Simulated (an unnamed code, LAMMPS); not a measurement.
# Glassy 85GeO2-15Li2O (mol %) (78 atoms): cost and accuracy of settings, part 2 of 3

Aim: see how far forces, energy, pressure and gap of glassy 85GeO2-15Li2O (mol %) (78 atoms) move when the settings change, and what each change costs. A setting counts as converged where the r.m.s. difference of forces stays under 1 % of the r.m.s. force.

unnamed code; Kohn-Sham DFT, PBE, PAW (set soft_2), plane waves.

The cell: 22 Ge, 8 Li and 48 O. The quench rate of 100 K/ps far exceeds what a furnace or splat quench reaches. The starting topology of bonds comes from the classical model. Sampling is at Γ alone, for a cell whose shortest periodic width is 10 Å.

So far. Step 3 (Plane-wave single point): The r.m.s. force component of 1.1 eV/Å and the pressure of 8.1 GPa set the scale for the differences below.

## (4) Functional r2SCAN (500 eV)

The meta-GGA r2SCAN uses the kinetic energy density as well as the density and its gradient. Besides, the cutoff goes from 420 to 500 eV.

This step: Kohn-Sham DFT, r2SCAN, PAW (set soft_2), plane waves (unnamed code).

input.yaml reads:

```yaml
crystal:
  lattice:
    - [10.33575, 0.0, 0.0]
    - [0.0, 10.33575, 0.0]
    - [0.0, 0.0, 10.33575]
  atoms:
    [... the 78 atom lines of step 3 ...]
kpoints:
  mp_grid: { grid: [1, 1, 1] }
hamiltonian:
  xc: r2scan
scf:
  occupations: { method: fermi_dirac, width: 0.025 }
output:
  forces: true
  stress: true
  populations: true
  dos:
    method: { smearing: { sigma: 0.15 } }
    de: 0.1
    projected: { site_lists: { Ge: [Ge], Li: [Li], O: [O] } }
  eigenvalues: true
```

On the command line:

```console
> dft run input.yaml --threads 4 --pin off --max-ram 8192MiB --backend cpu --events-out ev --progress --plain --runs-dir out
```

Numbers of over 12 decimals in the logs are rounded to 6 here.

Output:

```text
[...]
Crystal: 78 atoms, lattice volume = 1104.145 Å³
Basis set: ecut = 500 eV, 28113 PW (Γ), exchange–correlation on 320×320×320 points (64 copies of the dense FFT grid, shifted against one another)
Bands: 388, of which v1, the nominal top of the filled ones, is band 310 counted from 1 (309 counted from 0)
Symmetry: 1 space group operations
[...]
k-points: 1
[...]
SCF iter   1: F=—  HF=-123600.581719 eV  |F-HF|=—  |Δ(HF+E_count)|=         —  Δρ=9.41e-3  dr2=7.48e-1  dr2_τ=4.20e0  ethr=1.77e-3  ⟨swp⟩=6.0  Hψ=1529  notcnv=0  defer=47
[...]
SCF iter   9: F=—  HF=-123601.628014 eV  |F-HF|=—  |Δ(HF+E_count)|=   1.32e-6  Δρ=5.59e-6  dr2=3.11e-7  dr2_τ=3.70e-8  ethr=1.72e-10  ⟨swp⟩=2.0  Hψ=521  notcnv=0  defer=73
SCF iter  10: F=-123601.628014 eV  HF=-123601.628014 eV  |F-HF|=5.39e-8  |Δ(HF+E_count)|=   1.61e-7  Δρ=1.34e-6  dr2=2.58e-8  dr2_τ=2.05e-9  ethr=1.61e-11  ⟨swp⟩=12.0  Hψ=1898  notcnv=0
SCF 1 converged in 10 iterations: F = -123601.628014 eV  dr2 = 2.58e-8
[...]
SCF converged after 10 iterations
Free energy (F): -123601.628014 eV
[...]
Internal energy: -123601.628014 eV  (E = F + TS)
E sigma→0 (E₀):  -123601.628014 eV
Fermi energy:    5.014220 eV
[...]
Σ components = -123601.628014   (vs F -123601.628014, Δ=0.00e0)
--- Forces (eV/Å), atoms counted from 1 ---
  atom   1  Ge     1.23851816     0.82144438     0.68362020
  atom   2  Ge    -1.09873569    -0.60867290     0.72585234
  atom   3  Ge    -1.28048534    -1.42900481    -3.08411811
  atom   4  Ge    -0.61913410    -0.68007621    -0.68497952
[...]
atom  78  O      1.36137103    -1.33208899     1.35861723
  max |Σ_I F_I| component: 6.45e-5 eV/Å
--- Stress (GPa, compression-positive) ---
        1.101242       0.988122       0.926539
        0.988123       1.875967      -0.626775
        0.926547      -0.626763       4.855465
  P = ⅓ Tr σ = 2.6109 GPa (26.109 kbar)
--- Band table (eV) ---
[...]
--- Löwdin populations: 78 sites ---
  site symbol       q [e]
     0     Ge     12.3318
     1     Ge     12.2919
     2     Ge     12.4230
[...]
77      O      6.7827
  spilling = 0.005588 (of n_electrons = 620.000000)
```

It took 2.1 min on 4 threads of Arm Neoverse N1, shared host; peak memory 3.2 GiB; 5.2 min of CPU time.

Forces differ from the reference by 165 meV/Å r.m.s., 14 % of their size; the pressure by -5.5 GPa and the gap by +0.54 eV. It took 2.1 min and 10 cycles; the reference's time can't be set against it, since the two runs asked for unlike analyses.

## (5) Cutoff 350 eV

A lower cutoff means fewer plane waves; the question is what that does to the forces. It goes from 420 to 350 eV.

This step: Kohn-Sham DFT, PBE, PAW (set soft_2), plane waves (unnamed code).

Edit input.yaml of step 4 so:

```diff
@@ -10,3 +10,3 @@
 hamiltonian:
-  xc: r2scan
+  xc: pbe
 scf:
@@ -16,3 +16,3 @@
   stress: true
-  populations: true
+  populations: intrinsic
   dos:
@@ -22 +22,3 @@
   eigenvalues: true
+basis:
+  ecutwfc: "350 eV"
```

Output:

```text
Warning: basis.ecutwfc = 350 eV is below the records' recommended 420 eV, and the density's cutoff is lower with it unless basis.ecutrho_ratio is high enough to keep the records' density cutoff: compare with a run at a higher cutoff
[...]
Crystal: 78 atoms, lattice volume = 1104.145 Å³
Basis set: ecut = 350 eV, 16375 PW (Γ), exchange–correlation on 128×128×128 points (8 copies of the dense FFT grid, shifted against one another)
Bands: 388, of which v1, the nominal top of the filled ones, is band 310 counted from 1 (309 counted from 0)
Symmetry: 1 space group operations
[...]
k-points: 1
[...]
SCF iter   1: F=—  HF=-123356.241303 eV  |F-HF|=—  |Δ(HF+E_count)|=         —  Δρ=5.73e-3  dr2=1.97e-1  ethr=1.77e-3  ⟨swp⟩=6.0  Hψ=1523  notcnv=0  defer=48
[...]
SCF iter   9: F=—  HF=-123356.241069 eV  |F-HF|=—  |Δ(HF+E_count)|=   2.62e-7  Δρ=3.60e-6  dr2=1.48e-7  ethr=2.03e-10  ⟨swp⟩=2.0  Hψ=612  notcnv=0  defer=73
SCF iter  10: F=-123356.241069 eV  HF=-123356.241069 eV  |F-HF|=3.71e-9  |Δ(HF+E_count)|=   9.76e-8  Δρ=1.65e-6  dr2=3.08e-8  ethr=1.61e-11  ⟨swp⟩=11.0  Hψ=1770  notcnv=0
SCF 1 converged in 10 iterations: F = -123356.241069 eV  dr2 = 3.08e-8
[...]
SCF converged after 10 iterations
Free energy (F): -123356.241069 eV
[...]
Internal energy: -123356.241069 eV  (E = F + TS)
E sigma→0 (E₀):  -123356.241069 eV
Entropy (-TS):   -0.000000 eV (-0.000 meV/atom)
Fermi energy:    5.117004 eV
[...]
Σ components = -123356.241069   (vs F -123356.241069, Δ=0.00e0)
--- Forces (eV/Å), atoms counted from 1 ---
  atom   1  Ge     1.13634220     0.86775506     0.73029331
  atom   2  Ge    -0.95830745    -0.51424718     0.72582175
  atom   3  Ge    -1.23715465    -1.35576043    -2.99777114
  atom   4  Ge    -0.69117333    -0.67736318    -0.71929450
[...]
atom  78  O      1.79082436    -1.56121425     1.42925364
  max |Σ_I F_I| component: 2.11e-5 eV/Å
--- Stress (GPa, compression-positive) ---
        6.915862       0.831103       0.927034
        0.831103       7.676592      -0.452140
        0.927034      -0.452140      10.445415
  P = ⅓ Tr σ = 8.3460 GPa (83.460 kbar)
--- Band table (eV) ---
[...]
--- intrinsic populations: 78 sites ---
  site symbol       q [e]
     0     Ge     12.4229
     1     Ge     12.3774
     2     Ge     12.5095
[...]
77      O      6.8113
  spilling = -0.000000 (of n_electrons = 620.000000)
```

Elapsed: 34 s, on 4 threads; peak memory 1.2 GiB.

The program notes that the cutoff lies under the one recommended for these potentials.

Forces differ from the reference by 16 meV/Å r.m.s., 1.4 % of their size, over a tolerance of 1 %; the energy by +59 meV/atom, the pressure by +0.23 GPa and the gap by -0.010 eV.

## (6) Functional LDA

LDA has no gradient correction and tends to overbind.

This step: Kohn-Sham DFT, LDA, PAW (set soft_2), plane waves (unnamed code).

Edit input.yaml of step 5 so:

```diff
@@ -10,3 +10,3 @@
 hamiltonian:
-  xc: pbe
+  xc: lda
 scf:
@@ -16,3 +16,3 @@
   stress: true
-  populations: intrinsic
+  populations: true
   dos:
@@ -22,3 +22 @@
   eigenvalues: true
-basis:
-  ecutwfc: "350 eV"
```

Output:

```text
[...]
Crystal: 78 atoms, lattice volume = 1104.145 Å³
Basis set: ecut = 420 eV, 21631 PW (Γ)
Bands: 388, of which v1, the nominal top of the filled ones, is band 310 counted from 1 (309 counted from 0)
Symmetry: 1 space group operations
[...]
k-points: 1
[...]
SCF iter   1: F=—  HF=-121010.884805 eV  |F-HF|=—  |Δ(HF+E_count)|=         —  Δρ=1.41e-2  dr2=2.00e0  ethr=1.77e-3  ⟨swp⟩=6.0  Hψ=1415  notcnv=0  defer=43
[...]
SCF iter  10: F=—  HF=-121010.253688 eV  |F-HF|=—  |Δ(HF+E_count)|=   2.83e-7  Δρ=3.72e-6  dr2=1.43e-7  ethr=1.61e-11  ⟨swp⟩=11.0  Hψ=1896  notcnv=0
SCF iter  11: F=-121010.253688 eV  HF=-121010.253688 eV  |F-HF|=1.04e-8  |Δ(HF+E_count)|=   8.60e-9  Δρ=1.05e-6  dr2=1.57e-8  ethr=1.61e-11  ⟨swp⟩=4.0  Hψ=1054  notcnv=0
SCF 1 converged in 11 iterations: F = -121010.253688 eV  dr2 = 1.57e-8
[...]
SCF converged after 11 iterations
Free energy (F): -121010.253688 eV
[...]
Internal energy: -121010.253688 eV  (E = F + TS)
E sigma→0 (E₀):  -121010.253688 eV
Entropy (-TS):   -0.000000 eV (-0.000 meV/atom)
Fermi energy:    4.664336 eV
[...]
Σ components = -121010.253688   (vs F -121010.253688, Δ=0.00e0)
--- Forces (eV/Å), atoms counted from 1 ---
  atom   1  Ge     1.15894954     0.76599294     0.63354597
  atom   2  Ge    -1.04372396    -0.60654781     0.66821540
  atom   3  Ge    -1.25501407    -1.39276349    -2.93634048
  atom   4  Ge    -0.62205519    -0.64962012    -0.75153773
[...]
atom  78  O      1.20581190    -1.21777682     1.27148296
  max |Σ_I F_I| component: 2.49e-5 eV/Å
--- Stress (GPa, compression-positive) ---
       -1.235840       0.936839       0.886780
        0.936839      -0.529663      -0.627668
        0.886780      -0.627668       2.324872
  P = ⅓ Tr σ = 0.1865 GPa (1.865 kbar)
--- Band table (eV) ---
[...]
--- Löwdin populations: 78 sites ---
  site symbol       q [e]
     0     Ge     12.4705
     1     Ge     12.4186
     2     Ge     12.5471
[...]
77      O      6.7199
  spilling = 0.005694 (of n_electrons = 620.000000)
```

Run time: 35 s. Hardware: 4 threads; peak memory 1.4 GiB; 2.1 min of CPU time.

Forces differ from the reference by 206 meV/Å r.m.s., 18 % of their size; the pressure by -7.9 GPa and the gap by -0.080 eV.

## (7) Cutoff 250 eV

A lower cutoff means fewer plane waves; the question is what that does to the forces. It goes from 420 to 250 eV.

This step: Kohn-Sham DFT, PBE, PAW (set soft_2), plane waves (unnamed code).

Edit input.yaml of step 6 so:

```diff
@@ -10,3 +10,3 @@
 hamiltonian:
-  xc: lda
+  xc: pbe
 scf:
@@ -22 +22,3 @@
   eigenvalues: true
+basis:
+  ecutwfc: "250 eV"
```

Output:

```text
[...]
Crystal: 78 atoms, lattice volume = 1104.145 Å³
Basis set: ecut = 250 eV, 9843 PW (Γ), exchange–correlation on 108×108×108 points (8 copies of the dense FFT grid, shifted against one another)
Bands: 388, of which v1, the nominal top of the filled ones, is band 310 counted from 1 (309 counted from 0)
Symmetry: 1 space group operations
[...]
k-points: 1
[...]
SCF iter   1: F=—  HF=-123240.255390 eV  |F-HF|=—  |Δ(HF+E_count)|=         —  Δρ=5.18e-2  dr2=9.60e0  ethr=1.77e-3  ⟨swp⟩=7.0  Hψ=1359  notcnv=0  defer=69
[...]
SCF iter  11: F=-123234.824921 eV  HF=-123234.824921 eV  |F-HF|=1.00e-8  |Δ(HF+E_count)|=   8.09e-8  Δρ=7.38e-7  dr2=5.62e-9  ethr=1.61e-11  ⟨swp⟩=3.0  Hψ=883  notcnv=0
SCF 1 converged in 11 iterations: F = -123234.824921 eV  dr2 = 5.62e-9
[...]
SCF converged after 11 iterations
Free energy (F): -123234.824921 eV
[...]
Internal energy: -123234.824919 eV  (E = F + TS)
E sigma→0 (E₀):  -123234.824920 eV
Entropy (-TS):   -0.000002 eV (-0.000 meV/atom)
Fermi energy:    5.023702 eV
[...]
--- Forces (eV/Å), atoms counted from 1 ---
  atom   1  Ge     0.63339671     0.73681015     0.75655945
  atom   2  Ge    -0.52316995    -0.41895671     0.42263249
  atom   3  Ge    -1.18573151    -1.80160604    -3.02499679
  atom   4  Ge    -0.98016246    -0.74776003    -0.40777293
  atom   5  Ge     1.53712037     1.71617615     1.18307410
  atom   6  Ge    -0.49564408     0.01565045     0.50222808
  atom   7  Ge     0.22584502    -1.14740928    -0.60754488
  atom   8  Ge     1.42185482     1.14667139    -1.66047011
  atom   9  Ge    -2.03013481    -0.96025610     0.57094178
  atom  10  Ge    -0.44239784     0.56249487    -1.15510933
  atom  11  Ge     0.62131718     0.82608060    -0.65559894
  atom  12  Ge     0.05751929     0.37047862     0.28439849
  atom  13  Ge     0.76597785     1.19629809    -1.07326122
  atom  14  Ge     0.39883845     1.64838577    -0.59929882
[...]
atom  77  O     -0.37230990     1.24926466     1.98879979
  atom  78  O      1.96007506    -1.51977158     1.25495979
  max |Σ_I F_I| component: 4.85e-4 eV/Å
--- Stress (GPa, compression-positive) ---
        9.036680       0.870264       0.741169
        0.870264       9.712587      -0.536752
        0.741169      -0.536752      12.610262
  P = ⅓ Tr σ = 10.4532 GPa (104.532 kbar)
--- Band table (eV) ---
[...]
--- Löwdin populations: 78 sites ---
  site symbol       q [e]
     0     Ge     12.3851
     1     Ge     12.3365
     2     Ge     12.4698
[...]
77      O      6.7673
  spilling = 0.004972 (of n_electrons = 620.000000)
```

Run time: 18 s. Hardware: 4 threads; peak memory 0.89 GiB; 66 s of CPU time.

Forces differ from the reference by 228 meV/Å r.m.s., 20 % of their size, far over a tolerance of 1 %; the energy by +1615 meV/atom, the pressure by +2.3 GPa and the gap by -0.15 eV. The setting is coarser than the default on purpose.

## (8) Cost against change

Each row is set against the plane-wave reference (Kohn-Sham DFT, PBE, PAW (set soft_2), plane waves; r.m.s. force component 1.15 eV/Å). Energies are set beside the reference only for runs with its functional, potentials and electron count. The program adds a Pulay correction for the finite basis to its stress, so pressure follows the cutoff otherwise than in a code without one. Times are for 4 threads of Arm Neoverse N1, shared host. The reference's time includes ELF and grids, which some other runs skip.

| run | Δ force, r.m.s. (meV/Å) | share of r.m.s. force (%) | Δ energy (meV/atom) | Δ pressure (GPa) | Δ gap (eV) | cycles | time | host memory (GiB) |
| --- | --- | --- | --- | --- | --- | --- | --- | --- |
| reference | - | - | - | - | - | 10 | 38 s | 1.5 |
| functional r2SCAN (500 eV) | 165 | 14.3 | - | -5.51 | 0.543 | 10 | 2.1 min | 3.2 |
| cutoff 350 eV | 16.5 | 1.43 | 58.7 | 0.228 | -0.0103 | 10 | 34 s | 1.2 |
| functional LDA | 206 | 17.9 | - | -7.93 | -0.0802 | 11 | 35 s | 1.4 |
| cutoff 250 eV | 228 | 19.9 | 1615 | 2.34 | -0.146 | 11 | 18 s | 0.89 |

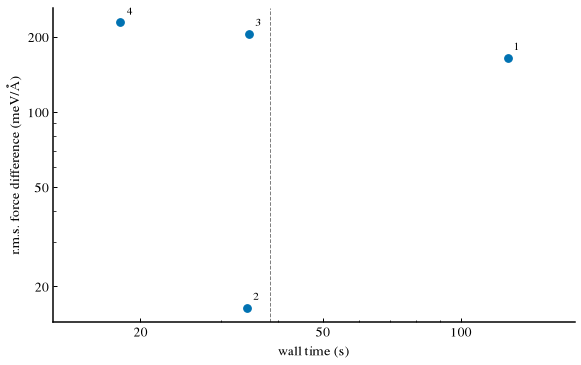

Force difference from the reference against wall time; the dashed line marks the reference's time. Points: 1 functional r2SCAN (500 eV); 2 cutoff 350 eV; 3 functional LDA; 4 cutoff 250 eV.

## (9) The reference in detail

With the settings judged, the reference run is read for its physics.

Length of the force by element:

| element | coordination | atoms | mean length of the force (eV/Å) | spread | least | most |
| --- | --- | --- | --- | --- | --- | --- |
| Ge | all | 22 | 1.98 | 0.796 | 0.578 | 3.84 |
| Li | all | 8 | 0.659 | 0.184 | 0.353 | 0.862 |
| O | all | 48 | 1.94 | 0.698 | 0.477 | 3.52 |

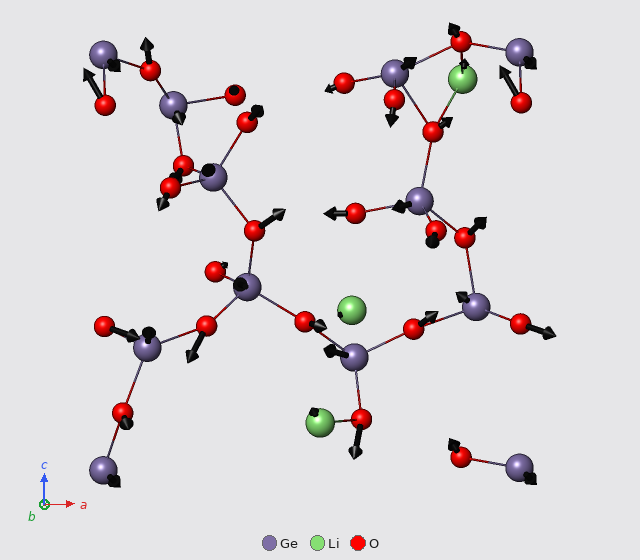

Forces as arrows; the longest in the cell is 3.84 eV/Å. Drawn is a slice 5 Å thick, seen along the normal of the ac plane. Bonds to atoms that aren't drawn are left out.

Löwdin charges by element (they lack the spilled electrons, 0.044 e an atom on average):

| element | coordination | atoms | mean charge (e) | spread | least | most |
| --- | --- | --- | --- | --- | --- | --- |
| Ge | all | 22 | 1.61 | 0.0391 | 1.50 | 1.66 |
| Li | all | 8 | 0.802 | 0.0117 | 0.784 | 0.824 |
| O | all | 48 | -0.802 | 0.0657 | -1.00 | -0.729 |

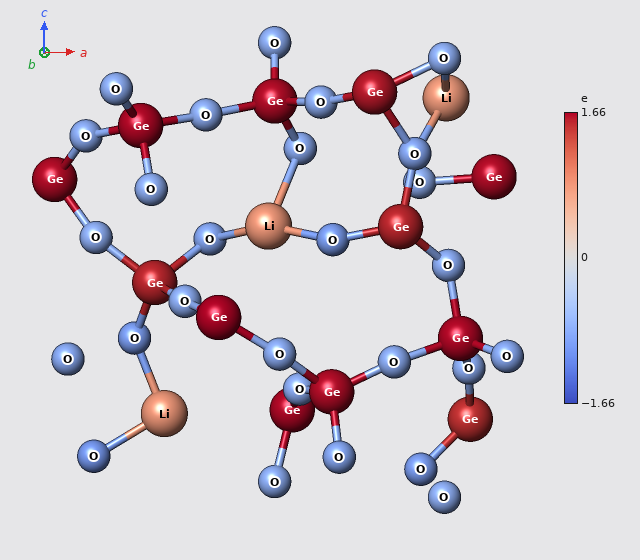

Atoms coloured by Löwdin charge. Drawn is a slice 5 Å thick, seen along the normal of the ac plane. Bonds to atoms that aren't drawn are left out.

Density of states as counts of states in windows of 1 eV (from the Fermi level), total and the larger projections:

| from (eV) | to (eV) | total | O p | Ge p | Ge s | O s |
| --- | --- | --- | --- | --- | --- | --- |
| -18 | -17 | 11.5 | 0.1 | 1.5 | 0.3 | 9.0 |
| -17 | -16 | 3.9 | 0.1 | 0.5 | 0.1 | 3.1 |
| -16 | -15 | 2.1 | 0.0 | 0.3 | 0.1 | 1.7 |
| -15 | -13 | 0.0 | 0.0 | 0.0 | 0.0 | 0.0 |
| -13 | -12 | 2.0 | 1.1 | 0.1 | 0.7 | 0.1 |
| -12 | -11 | 8.0 | 4.6 | 0.3 | 2.5 | 0.4 |
| -11 | -10 | 8.6 | 5.1 | 0.6 | 2.2 | 0.6 |
| -10 | -9 | 10.8 | 6.7 | 1.1 | 2.2 | 0.7 |
| -9 | -8 | 11.5 | 7.6 | 1.6 | 1.5 | 0.6 |
| -8 | -7 | 23.8 | 17.5 | 5.4 | 0.3 | 0.2 |
| -7 | -6 | 15.3 | 11.4 | 3.5 | 0.1 | 0.1 |
| -6 | -5 | 26.9 | 21.7 | 2.8 | 0.4 | 1.3 |
| -5 | -4 | 48.5 | 42.6 | 3.0 | 0.3 | 1.5 |
| -4 | -3 | 56.5 | 53.0 | 1.6 | 0.2 | 0.7 |
| -3 | -2 | 50.3 | 48.3 | 0.8 | 0.1 | 0.3 |
| -2 | -1 | 17.7 | 16.9 | 0.3 | 0.0 | 0.1 |
| -1 | 0 | 8.2 | 7.7 | 0.2 | 0.0 | 0.0 |
| 0 | 1 | 2.0 | 0.2 | 0.1 | 0.9 | 0.5 |
| 1 | 2 | 2.0 | 0.4 | 0.3 | 0.8 | 0.4 |
| 2 | 3 | 6.5 | 1.3 | 1.0 | 2.7 | 1.2 |
| 3 | 4 | 12.1 | 2.4 | 2.4 | 4.4 | 2.0 |
| 4 | 5 | 12.7 | 2.2 | 3.6 | 3.1 | 1.7 |

Between -26 and -18 eV lie 241 more states.

The stored curve holds about 547 of the 620 electrons; the rest, give or take the few that broadening carries across the Fermi level, lie in deeper levels below its range.

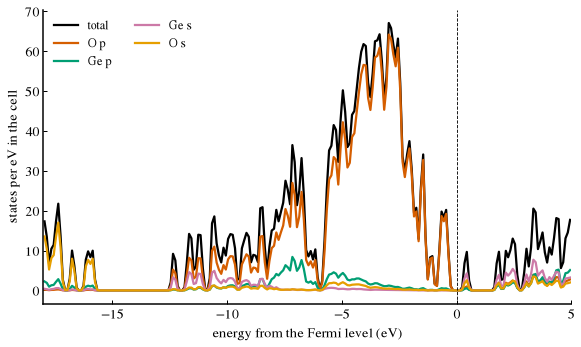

Total and projected density of states, with the broadening of the input.

The levels nearest the highest filled one (over half full), pooled over k-points and spins:

| level less the highest filled one (eV) | occupation |
| --- | --- |
| -0.995 | 2 |
| -0.681 | 2 |
| -0.270 | 2 |
| -0.201 | 2 |
| -0.0624 | 2 |
| 0 | 2 |
| 0.837 | 0 |
| 2.24 | 0 |
| 2.59 | 0 |
| 2.81 | 0 |
| 2.96 | 0 |
| 3.47 | 0 |

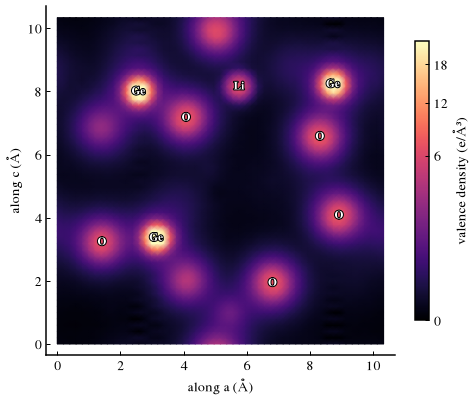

Valence density in the ac plane at fractional y = 0.677, with atoms of Ge and Li and O within 0.2 Å of it. It is the smooth field of the valence electrons, not physical close to the nuclei. The map starts off the cell's origin, so that atoms lie inside it. The colour scale is stretched toward low values.

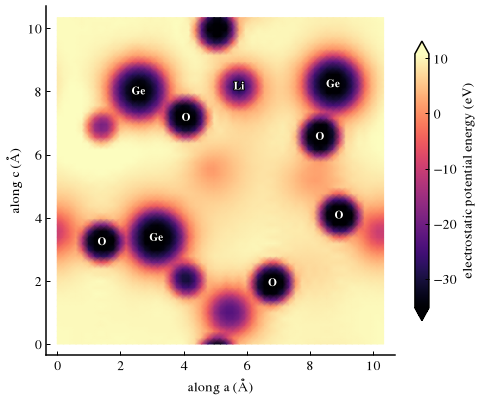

Electrostatic potential energy in the ac plane at fractional y = 0.677, with atoms of Ge and Li and O within 0.2 Å of it. With pseudopotentials it is smooth inside the atoms' cores, unlike the true potential. The map starts off the cell's origin, so that atoms lie inside it.

Mean Löwdin charges: Ge +1.61, Li +0.80, O -0.80 e (they miss 0.55 % of the electrons, so they add up to more than the cell's charge). The largest share in the top eV of filled states is O p (96 % of the projected weight), and in the lowest eV of empty states Ge s (45 % of the projected weight).

(Continued in part 3 of 3.)

[Logs are printed without paths, hosts, clocks, repeated set-up lines and the standing remarks that a program may print on its own settings, such as how far it seeks lower states.]

[Hosts, paths, dates, database ids (printed as entryN), source tags and the programs' standing remarks are cut or masked in the printed files.]
